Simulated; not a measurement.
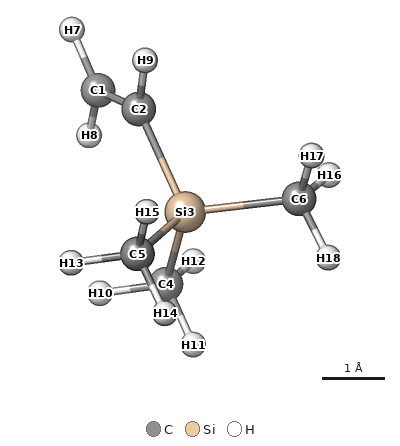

Figure 1. The structure as given in the input (ball-and-stick view, seen at a tilt; atoms are numbered from 1 in the order of the input). Bond lengths as drawn: C–C 1.33 Å, C–H 1.09 Å and C–Si 1.87 to 1.88 Å.

# C5H12Si: geometry relaxation

C5H12Si, SMILES C=C[Si](C)(C)C, computed with HF/3-21G, RHF.

The geometry comes from this level: PBE0-D4/def2-TZVP. Figures and captions count atoms from 1; the log counts them from 0 in places.

### The input
```yaml
crystal:
  periodic: [false, false, false]
  atoms:
    - {symbol: C, position_ang: [-2.463470, -0.560850, 0.441110]}
    - {symbol: C, position_ang: [-1.600000, 0.041460, -0.372240]}
    - {symbol: Si, position_ang: [0.250010, 0.097990, -0.111240]}
    - {symbol: C, position_ang: [0.693770, -0.817270, 1.461280]}
    - {symbol: C, position_ang: [0.791320, 1.889350, 0.012330]}
    - {symbol: C, position_ang: [1.095130, -0.702450, -1.581740]}
    - {symbol: H, position_ang: [-3.533840, -0.570330, 0.252000]}
    - {symbol: H, position_ang: [-2.138230, -1.076560, 1.340760]}
    - {symbol: H, position_ang: [-2.008990, 0.536650, -1.254490]}
    - {symbol: H, position_ang: [0.218540, -0.365270, 2.335650]}
    - {symbol: H, position_ang: [1.775050, -0.792910, 1.621980]}
    - {symbol: H, position_ang: [0.389440, -1.865980, 1.413780]}
    - {symbol: H, position_ang: [0.321910, 2.383320, 0.866720]}
    - {symbol: H, position_ang: [1.875770, 1.963820, 0.132240]}
    - {symbol: H, position_ang: [0.516990, 2.446350, -0.887640]}
    - {symbol: H, position_ang: [0.807560, -1.752570, -1.676110]}
    - {symbol: H, position_ang: [0.825840, -0.197420, -2.513330]}
    - {symbol: H, position_ang: [2.183160, -0.657310, -1.481070]}
basis:
  gaussian:
    orbitals: 3-21G.json
relax:
  f_tol: 0.002
output:
  orbitals: {seedname: orbitals}
hamiltonian:
  xc: hf
```

Run on 1 thread of Intel Xeon (Granite Rapids), 32 GiB of memory available, shared host.

Launched with:
```bash
dft run molecule.yaml --threads 1 --pin off --max-ram 3480MiB --events-out events.jsonl --progress --plain --runs-dir runs
```

### Output
```
The last accepted step is kept in runs//last_step.txt (removed where the run ends without a failure and the disk answers)
Functional definition: HF
  name "HF"
  exchange = exact_x
  correlation = 0
1107 factors; integrals over basis functions are off by at most 5.5e-4 eV
mean field evaluation 1: about -13131.2110 eV, gradient 3.2e1 eV
mean field evaluation 2: about -13131.5125 eV, gradient 3.2e1 eV
mean field evaluation 4: about -13134.1660 eV, gradient 2.5e0 eV
mean field evaluation 8: about -13134.1855 eV, gradient 6.6e-5 eV
mean field -13134.18552336 eV, -482.6724153129 hartree, gradient 2.3e-5 eV, S^2 0.000000; 0 other end points of the search recorded, 0 dependent functions left out
the calculation of the forces begins
reference -13134.18552336 eV, -482.6724153129 hartree; 28, 28 occupied and 54, 54 virtual orbitals, 1107 factors
relax step   1: F+E_penalty+E_count = -13134.18552336 eV  Δ(F+E_penalty+E_count) = +0.000e0 eV  max|allowed force component| = 1.263e0 eV/Å  Δτ_max = 0.0000 Å  (33 SCF iters, accepted)
these checks for a lower state are left out or cut short: starts, cluster_reference, orbital_swaps, neighbouring_geometries, increment
1107 factors; integrals over basis functions are off by at most 5.6e-4 eV
mean field evaluation 16: about -13134.2605 eV, gradient 4.9e-3 eV
mean field -13134.26045654 eV, -482.6751690564 hartree, gradient 6.0e-5 eV, S^2 0.000000; 0 other end points of the search recorded, 0 dependent functions left out
the calculation of the forces begins
reference -13134.26045654 eV, -482.6751690564 hartree; 28, 28 occupied and 54, 54 virtual orbitals, 1107 factors
relax step   2: F+E_penalty+E_count = -13134.26045654 eV  Δ(F+E_penalty+E_count) = -7.493e-2 eV  max|allowed force component| = 4.306e-1 eV/Å  Δτ_max = 0.0444 Å  (32 SCF iters, accepted)
these checks for a lower state are left out or cut short: starts, cluster_reference, orbital_swaps, neighbouring_geometries, increment
1107 factors; integrals over basis functions are off by at most 5.7e-4 eV
mean field -13134.27108846 eV, -482.6755597722 hartree, gradient 5.7e-5 eV, S^2 0.000000; 0 other end points of the search recorded, 0 dependent functions left out
the calculation of the forces begins
reference -13134.27108846 eV, -482.6755597722 hartree; 28, 28 occupied and 54, 54 virtual orbitals, 1107 factors
relax step   3: F+E_penalty+E_count = -13134.27108846 eV  Δ(F+E_penalty+E_count) = -1.063e-2 eV  max|allowed force component| = 6.316e-2 eV/Å  Δτ_max = 0.0166 Å  (31 SCF iters, accepted)
these checks for a lower state are left out or cut short: starts, cluster_reference, orbital_swaps, neighbouring_geometries, increment
1107 factors; integrals over basis functions are off by at most 5.6e-4 eV
mean field evaluation 32: about -13134.2713 eV, gradient 5.8e-5 eV
mean field -13134.27126725 eV, -482.6755663424 hartree, gradient 5.8e-5 eV, S^2 0.000000; 0 other end points of the search recorded, 0 dependent functions left out
the calculation of the forces begins
reference -13134.27126725 eV, -482.6755663424 hartree; 28, 28 occupied and 54, 54 virtual orbitals, 1107 factors
relax step   4: F+E_penalty+E_count = -13134.27126725 eV  Δ(F+E_penalty+E_count) = -1.788e-4 eV  max|allowed force component| = 4.120e-2 eV/Å  Δτ_max = 0.0050 Å  (32 SCF iters, accepted)
these checks for a lower state are left out or cut short: starts, cluster_reference, orbital_swaps, neighbouring_geometries, increment
1107 factors; integrals over basis functions are off by at most 5.6e-4 eV
mean field -13134.27144328 eV, -482.6755728117 hartree, gradient 5.8e-5 eV, S^2 0.000000; 0 other end points of the search recorded, 0 dependent functions left out
the calculation of the forces begins
reference -13134.27144328 eV, -482.6755728117 hartree; 28, 28 occupied and 54, 54 virtual orbitals, 1107 factors
relax step   5: F+E_penalty+E_count = -13134.27144328 eV  Δ(F+E_penalty+E_count) = -1.760e-4 eV  max|allowed force component| = 4.206e-3 eV/Å  Δτ_max = 0.0038 Å  (31 SCF iters, accepted)
these checks for a lower state are left out or cut short: starts, cluster_reference, orbital_swaps, neighbouring_geometries, increment
1107 factors; integrals over basis functions are off by at most 5.6e-4 eV
mean field -13134.27144488 eV, -482.6755728705 hartree, gradient 5.8e-5 eV, S^2 0.000000; 0 other end points of the search recorded, 0 dependent functions left out
the calculation of the forces begins
reference -13134.27144488 eV, -482.6755728705 hartree; 28, 28 occupied and 54, 54 virtual orbitals, 1107 factors
relax step   6: F+E_penalty+E_count = -13134.27144488 eV  Δ(F+E_penalty+E_count) = -1.602e-6 eV  max|allowed force component| = 1.544e-3 eV/Å  Δτ_max = 0.0006 Å  (31 SCF iters, accepted)
```

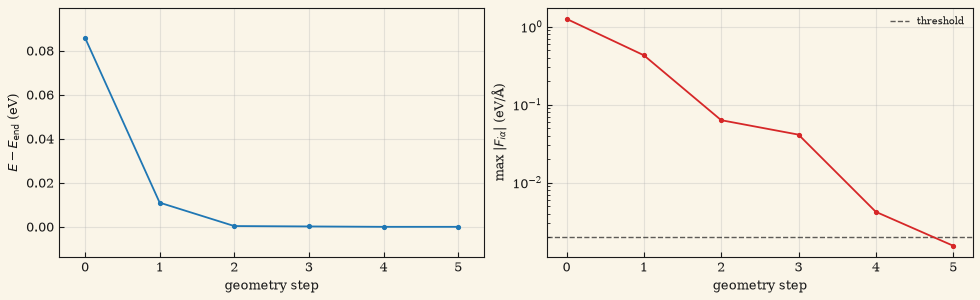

Figure 2. Progress of the relaxation, step by step (the first geometry is step 0 here and step 1 in the log).

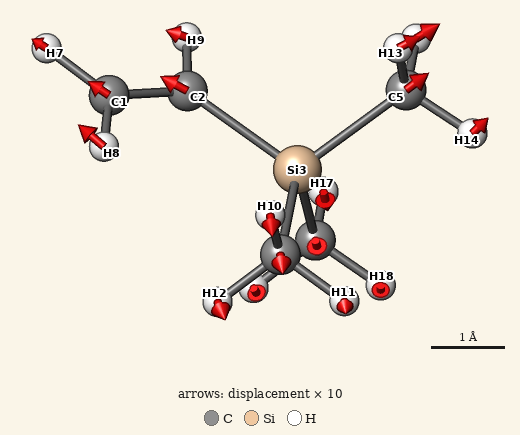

Figure 3. The starting structure with the displacements as red arrows, magnified 10 times (ball-and-stick view, seen at a tilt). The two geometries are laid on each other by the best rigid fit. The atom that moves furthest after the best rigid fit is H8 (0.048 Å). By element the largest moves are H 0.048 Å, C 0.044 Å, Si 0.008 Å. Among the contacts that change: Si3–C4 1.873 → 1.916 Å, Si3–C5 1.875 → 1.918 Å, C2–Si3 1.869 → 1.904 Å, C1–H8 1.087 → 1.075 Å. After 5 geometry steps the energy has fallen by 0.086 eV. The largest force component goes from 1.3 to 0.0015 eV/Å. (Atoms are counted from 1 in the order of the input.)

```
1107 factors; integrals over basis functions are off by at most 5.6e-4 eV
mean field -13134.27144488 eV, -482.6755728705 hartree, gradient 5.8e-5 eV, S^2 0.000000; 1 other end points of the search recorded, 0 dependent functions left out
the calculation of the forces begins
reference -13134.27144488 eV, -482.6755728705 hartree; 28, 28 occupied and 54, 54 virtual orbitals, 1107 factors
Total energy: -13134.27144488 eV, -482.6755728705 hartree
Atom 0 at    -2.499532    -0.563004     0.439211 Å, force     0.000001     0.000903    -0.001067 eV/Å
Atom 1 at    -1.643134     0.035468    -0.371048 Å, force     0.001544     0.000223     0.000101 eV/Å
Atom 2 at     0.242742     0.098637    -0.114255 Å, force    -0.000117     0.000355     0.000285 eV/Å
Atom 3 at     0.711600    -0.834259     1.491810 Å, force     0.000705     0.000003    -0.000084 eV/Å
Atom 4 at     0.802647     1.928167     0.014410 Å, force     0.000424    -0.000056    -0.000268 eV/Å
Atom 5 at     1.113303    -0.719525    -1.614243 Å, force    -0.000257     0.000272    -0.000209 eV/Å
Atom 6 at    -3.558798    -0.572201     0.252108 Å, force    -0.000221    -0.000503     0.001259 eV/Å
Atom 7 at    -2.185324    -1.074265     1.331009 Å, force    -0.000647    -0.000495    -0.000254 eV/Å
Atom 8 at    -2.039289     0.527837    -1.247366 Å, force    -0.000432    -0.000517    -0.000110 eV/Å
Atom 9 at     0.238331    -0.385610     2.360245 Å, force    -0.000509    -0.000209     0.000080 eV/Å
Atom 10 at     1.786702    -0.803632     1.646153 Å, force     0.000093     0.000183    -0.000123 eV/Å
Atom 11 at     0.412513    -1.877149     1.443024 Å, force    -0.000503    -0.000044     0.000143 eV/Å
Atom 12 at     0.337052     2.415367     0.865983 Å, force    -0.000103     0.000120     0.000214 eV/Å
Atom 13 at     1.880501     1.995449     0.134562 Å, force     0.000185    -0.000017     0.000209 eV/Å
Atom 14 at     0.531297     2.484049    -0.878797 Å, force    -0.000223     0.000012    -0.000304 eV/Å
Atom 15 at     0.827569    -1.763353    -1.704219 Å, force     0.000066    -0.000340     0.000014 eV/Å
Atom 16 at     0.848138    -0.218850    -2.541320 Å, force    -0.000173     0.000294    -0.000142 eV/Å
Atom 17 at     2.193642    -0.673106    -1.507276 Å, force     0.000168    -0.000184     0.000258 eV/Å
Dipole moment:    -0.019703    -0.008959     0.010772 e Å
```

### Trajectory as extended XYZ (Å, eV, eV/Å), 6 frames, from step=1 to step=6
```
18
Properties=species:S:1:pos:R:3:forces:R:3 step=1 energy=-13134.18552
C    -2.4635   -0.5608    0.4411    0.0668   0.0414  -0.0551
C    -1.6000    0.0415   -0.3722   -1.2633  -0.1179  -0.0488
Si    0.2500    0.0980   -0.1112   -0.1862   0.0167  -0.0627
C     0.6938   -0.8173    1.4613    0.2834  -0.4948   0.8578
C     0.7913    1.8894    0.0123    0.3249   0.9542   0.0723
C     1.0951   -0.7025   -1.5817    0.4870  -0.4266  -0.7762
H    -3.5338   -0.5703    0.2520    0.4244  -0.0096   0.0972
H    -2.1382   -1.0766    1.3408   -0.1916   0.1986  -0.3590
H    -2.0090    0.5366   -1.2545    0.1615  -0.1628   0.2950
H     0.2185   -0.3653    2.3356    0.1214  -0.1233  -0.1698
H     1.7751   -0.7929    1.6220   -0.2261  -0.0344   0.0148
H     0.3894   -1.8660    1.4138    0.0825   0.2237   0.0437
H     0.3219    2.3833    0.8667    0.1220  -0.0736  -0.1904
H     1.8758    1.9638    0.1322   -0.2298   0.0394  -0.0197
H     0.5170    2.4463   -0.8876    0.0753  -0.0812   0.2049
H     0.8076   -1.7526   -1.6761    0.0872   0.2212  -0.0095
H     0.8258   -0.1974   -2.5133    0.0817  -0.1326   0.1729
H     2.1832   -0.6573   -1.4811   -0.2211  -0.0386  -0.0675
18
Properties=species:S:1:pos:R:3:forces:R:3 step=2 energy=-13134.26046
C    -2.4952   -0.5617    0.4367    0.0613  -0.0132   0.0370
C    -1.6323    0.0362   -0.3699   -0.4124  -0.0067  -0.0685
Si    0.2413    0.0978   -0.1129    0.0082   0.0029  -0.0042
C     0.7096   -0.8264    1.4789    0.1025  -0.2234   0.3823
C     0.7990    1.9116    0.0145    0.1117   0.4306   0.0191
C     1.1068   -0.7129   -1.5997    0.1839  -0.1863  -0.3601
H    -3.5561   -0.5691    0.2469    0.0888   0.0021   0.0120
H    -2.1814   -1.0750    1.3306   -0.0502   0.0382  -0.0726
H    -2.0343    0.5290   -1.2470    0.0762  -0.0311   0.0652
H     0.2413   -0.3817    2.3544    0.0043  -0.0014  -0.0568
H     1.7860   -0.8008    1.6388   -0.0513   0.0223  -0.0453
H     0.4128   -1.8722    1.4385   -0.0015   0.0516  -0.0245
H     0.3370    2.4070    0.8656    0.0060  -0.0484  -0.0296
H     1.8784    1.9896    0.1329   -0.0558  -0.0524  -0.0063
H     0.5280    2.4734   -0.8774    0.0012  -0.0462   0.0301
H     0.8263   -1.7594   -1.6963   -0.0054   0.0485   0.0298
H     0.8425   -0.2164   -2.5315   -0.0033  -0.0061   0.0546
H     2.1903   -0.6689   -1.5032   -0.0642   0.0190   0.0377
18
Properties=species:S:1:pos:R:3:forces:R:3 step=3 energy=-13134.27109
C    -2.4995   -0.5620    0.4380    0.0298  -0.0204   0.0156
C    -1.6403    0.0353   -0.3696   -0.0340   0.0101  -0.0168
Si    0.2450    0.0984   -0.1132   -0.0632  -0.0015  -0.0073
C     0.7115   -0.8344    1.4923    0.0315  -0.0216   0.0407
C     0.8011    1.9279    0.0142    0.0300   0.0443   0.0056
C     1.1115   -0.7195   -1.6142    0.0365  -0.0195  -0.0335
H    -3.5577   -0.5711    0.2486   -0.0250   0.0065  -0.0061
H    -2.1878   -1.0749    1.3293    0.0027  -0.0058   0.0170
H    -2.0371    0.5277   -1.2454    0.0128   0.0099  -0.0145
H     0.2404   -0.3868    2.3628   -0.0043   0.0096  -0.0174
H     1.7868   -0.8046    1.6464    0.0019   0.0000   0.0006
H     0.4131   -1.8778    1.4463   -0.0042   0.0104  -0.0169
H     0.3374    2.4171    0.8660   -0.0042  -0.0179  -0.0019
H     1.8791    1.9963    0.1335    0.0042   0.0009   0.0004
H     0.5299    2.4859   -0.8782   -0.0041  -0.0213   0.0013
H     0.8281   -1.7642   -1.7052   -0.0072   0.0087   0.0143
H     0.8466   -0.2208   -2.5427   -0.0075   0.0075   0.0190
H     2.1920   -0.6726   -1.5089    0.0042   0.0001   0.0000
18
Properties=species:S:1:pos:R:3:forces:R:3 step=4 energy=-13134.27127
C    -2.5017   -0.5653    0.4371    0.0034   0.0412   0.0373
C    -1.6444    0.0346   -0.3710    0.0090  -0.0077  -0.0127
Si    0.2419    0.0985   -0.1141    0.0299  -0.0033   0.0044
C     0.7136   -0.8340    1.4917   -0.0134   0.0002  -0.0025
C     0.8034    1.9278    0.0146   -0.0129  -0.0023  -0.0016
C     1.1141   -0.7193   -1.6137   -0.0105   0.0009   0.0004
H    -3.5612   -0.5697    0.2520   -0.0029  -0.0161  -0.0132
H    -2.1891   -1.0740    1.3309    0.0035  -0.0164  -0.0066
H    -2.0407    0.5276   -1.2470    0.0043   0.0031  -0.0029
H     0.2401   -0.3851    2.3599    0.0006  -0.0021   0.0052
H     1.7888   -0.8036    1.6462   -0.0053   0.0039  -0.0070
H     0.4140   -1.8767    1.4428    0.0007  -0.0032   0.0039
H     0.3377    2.4146    0.8663    0.0007   0.0049   0.0005
H     1.8814    1.9959    0.1343   -0.0052  -0.0077  -0.0009
H     0.5312    2.4831   -0.8786    0.0011   0.0060  -0.0005
H     0.8286   -1.7632   -1.7031    0.0011  -0.0021  -0.0036
H     0.8477   -0.2187   -2.5405    0.0018  -0.0019  -0.0053
H     2.1946   -0.6724   -1.5077   -0.0059   0.0029   0.0051
18
Properties=species:S:1:pos:R:3:forces:R:3 step=5 energy=-13134.27144
C    -2.4996   -0.5629    0.4391   -0.0016  -0.0002  -0.0002
C    -1.6432    0.0355   -0.3712    0.0042   0.0006  -0.0006
Si    0.2427    0.0986   -0.1142    0.0005   0.0000  -0.0012
C     0.7117   -0.8342    1.4919    0.0004   0.0003  -0.0005
C     0.8026    1.9281    0.0144    0.0003  -0.0001  -0.0003
C     1.1132   -0.7195   -1.6142    0.0002   0.0005  -0.0001
H    -3.5589   -0.5716    0.2521   -0.0002  -0.0021   0.0016
H    -2.1853   -1.0747    1.3306   -0.0016   0.0010  -0.0001
H    -2.0393    0.5278   -1.2475   -0.0004   0.0005   0.0009
H     0.2386   -0.3855    2.3603   -0.0015  -0.0004   0.0006
H     1.7868   -0.8037    1.6462    0.0011   0.0008  -0.0009
H     0.4127   -1.8771    1.4431   -0.0014  -0.0005   0.0004
H     0.3370    2.4153    0.8660   -0.0004   0.0008   0.0012
H     1.8804    1.9954    0.1345    0.0011  -0.0003   0.0006
H     0.5312    2.4841   -0.8787   -0.0009   0.0000  -0.0012
H     0.8276   -1.7634   -1.7040    0.0001  -0.0016   0.0000
H     0.8481   -0.2191   -2.5413   -0.0009   0.0012  -0.0006
H     2.1935   -0.6730   -1.5073    0.0012  -0.0006   0.0005
18
Properties=species:S:1:pos:R:3:forces:R:3 step=6 energy=-13134.27145
C    -2.4995   -0.5630    0.4392    0.0000   0.0009  -0.0011
C    -1.6431    0.0355   -0.3710    0.0015   0.0002   0.0001
Si    0.2427    0.0986   -0.1143   -0.0001   0.0004   0.0003
C     0.7116   -0.8343    1.4918    0.0007   0.0000  -0.0001
C     0.8026    1.9282    0.0144    0.0004  -0.0001  -0.0003
C     1.1133   -0.7195   -1.6142   -0.0003   0.0003  -0.0002
H    -3.5588   -0.5722    0.2521   -0.0002  -0.0005   0.0013
H    -2.1853   -1.0743    1.3310   -0.0006  -0.0005  -0.0003
H    -2.0393    0.5278   -1.2474   -0.0004  -0.0005  -0.0001
H     0.2383   -0.3856    2.3602   -0.0005  -0.0002   0.0001
H     1.7867   -0.8036    1.6462    0.0001   0.0002  -0.0001
H     0.4125   -1.8771    1.4430   -0.0005   0.0000   0.0001
H     0.3371    2.4154    0.8660   -0.0001   0.0001   0.0002
H     1.8805    1.9954    0.1346    0.0002   0.0000   0.0002
H     0.5313    2.4840   -0.8788   -0.0002   0.0000  -0.0003
H     0.8276   -1.7634   -1.7042    0.0001  -0.0003   0.0000
H     0.8481   -0.2188   -2.5413   -0.0002   0.0003  -0.0001
H     2.1936   -0.6731   -1.5073    0.0002  -0.0002   0.0003
```

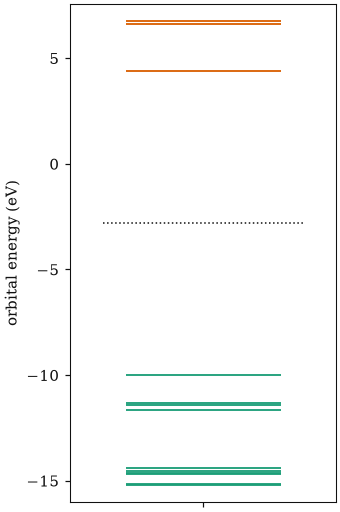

Figure 4. Orbital energies near the frontier; the dotted line parts filled from empty levels, and levels within 0.02 eV of each other stand side by side. Highest filled −10.00 eV, lowest empty 4.41 eV, 14.41 eV apart.

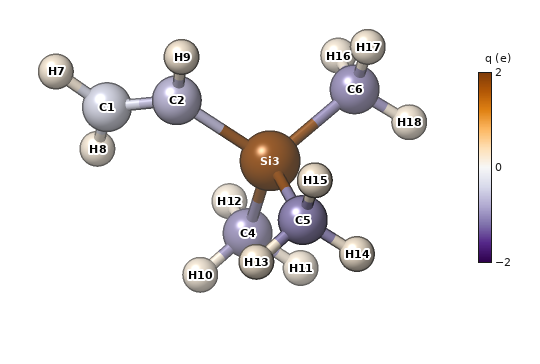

Figure 5. Mulliken charges, as the colour of each atom (ball-and-stick view, seen at a tilt; atoms are numbered from 1 in the order of the input). By element: C −1.09 to −0.41, Si +1.89 and H +0.20 to +0.21 e.

### Key numbers

| quantity | value |
| --- | --- |
| outcome | converged |
| total energy | −482.675573 hartree |
| basis functions | 82 |
| largest force | 0.002 eV/Å |
| SCF solution under orbital rotations | stable |
| HOMO | −10.00 eV |
| LUMO | 4.41 eV |
| dipole moment | 0.12 D |
| wall time | 8.4 s |
| peak memory | 0.2 GiB |
